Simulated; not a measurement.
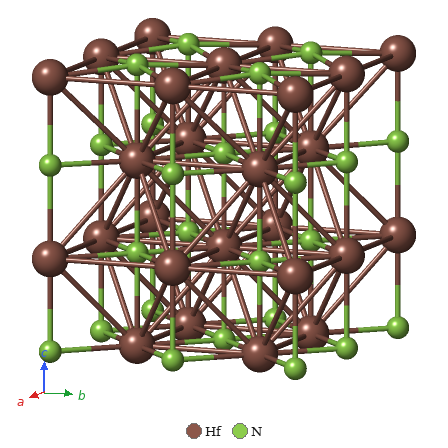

System: F on a slab of content HfN. The picture shows the clean slab (repeated in the plane, vacuum cut away).

Starting cell:
```xyz
8
Lattice="3.1831 0.0000 0.0000 0.0000 3.1831 0.0000 0.0000 0.0000 23.7523" Properties=species:S:1:pos:R:3 pbc="T T T"
Hf    1.5916    1.5916    8.5000
N     0.0000    0.0000    8.5000
Hf    0.0000    0.0000   10.7508
N     1.5916    1.5916   10.7508
Hf    1.5916    1.5916   12.9977
N     0.0000    0.0000   13.0258
Hf    0.0000    0.0000   15.1623
N     1.5916    1.5916   15.3224
```

Input of one of the runs behind the figure:
```
crystal:
  lattice:
    - [3.1830776025, 0.0, 0.0]
    - [0.0, 3.1830776025, 0.0]
    - [0.0, 0.0, 25.7523272733]
  atoms:
    - { symbol: Hf, position: [0.5, 0.5, 0.330067256] }
    - { symbol: "N", position: [0.0, 0.0, 0.330067256] }
    - { symbol: Hf, position: [0.0, 0.0, 0.4174681241] }
    - { symbol: "N", position: [0.5, 0.5, 0.4174681241] }
    - { symbol: Hf, position: [0.5, 0.5, 0.5047187382] }
    - { symbol: "N", position: [0.0, 0.0, 0.5058135832] }
    - { symbol: Hf, position: [0.0, 0.0, 0.5887746983] }
    - { symbol: "N", position: [0.5, 0.5, 0.5949915594] }
    - { symbol: F, position: [0.6666666667, 0.6666666667, 0.6578984953] }
basis:
  ecutwfc: 420
kpoints:
  mp_grid: { grid: [9, 9, 1] }
hamiltonian:
  xc: pbesol
scf:
  occupations: { method: gaussian, width: 0.1 }
output:
  forces: true
  eigenvalues: true
  write_density: true
  write_potential: true
  elf: true
  volumetric_format: npy
relax:
  adjacent_minimum: "off"
  f_tol: 0.02
  max_steps: 25
  constraints: [{ sites: [0, 1, 2, 3, 4, 5, 6, 7] }, { site: 8, fix: xy }]
efield:
  axis: 3
  dipole_correction: true
  ramp_width: 0.04
```

Command:
```bash
dft run input.yaml --threads 2 --pin off --max-ram 5120MiB --backend cpu --events-out ev --progress --plain --runs-dir out
```

Method: energy and height of an adatom over a grid of places on the top face of the given rigid slab, only its height relaxed, places count in fractions of the surface's own cell from its highest atom, energies count from the lowest place, plane waves with PAW datasets, Γ-centred k mesh. Level: PBEsol, no spin polarisation.

```
       setting             value
   wave cutoff            420 eV
        k mesh             9×9×1
   occupations          Gaussian
smearing width            0.1 eV
      boundary  dipole corrected
  surface cell            (1, 1)
```

Predict the energy of the adatom over the surface cell, seen from above.

The lowest grid place is (0.5, 0.5) in fractions of the surface cell, with the adatom 1.73 Å high; the highest is (0, 0), 2.84 eV above it, at a height of 1.96 Å. The adsorption energy at the lowest place is −4.99 eV, counted from the clean slab and the free adsorbate.

Energy above the lowest place (eV); rows: first fraction, columns: second fraction:
```
          0  0.167  0.333   0.5  0.667  0.833
    0  2.84   2.49   1.58  0.94   1.58   2.49
0.167  2.49   2.10   1.17  0.64   1.17   2.10
0.333  1.58   1.17   0.44  0.17   0.44   1.17
  0.5  0.94   0.64   0.17  0.00   0.17   0.64
0.667  1.58   1.17   0.44  0.17   0.44   1.17
0.833  2.49   2.10   1.17  0.64   1.17   2.10
```

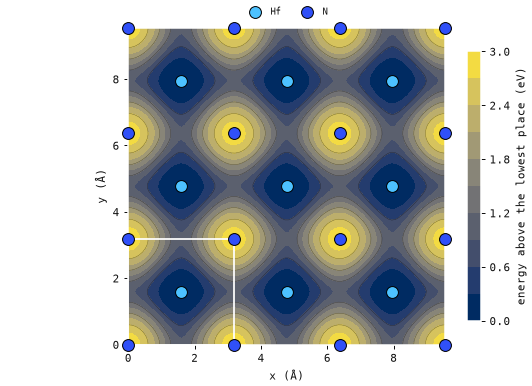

The map is interpolated from a 6×6 grid and repeated; circles mark the atoms within 1 Å of the top, the white lines the surface cell, whose origin is the highest atom.

Keep in mind: no spin polarisation, a magnetic state may lie lower; xc potential rough in thin density.

Cost: 11 timed runs behind this (PBEsol relaxation; inputs of 8 to 9 atoms) took 97 s to 4.3 min of wall time each (median 2.3 min), on 2 threads of Arm Neoverse V1 or Arm Neoverse V2. The hosts were shared with other jobs. The program was a development build.
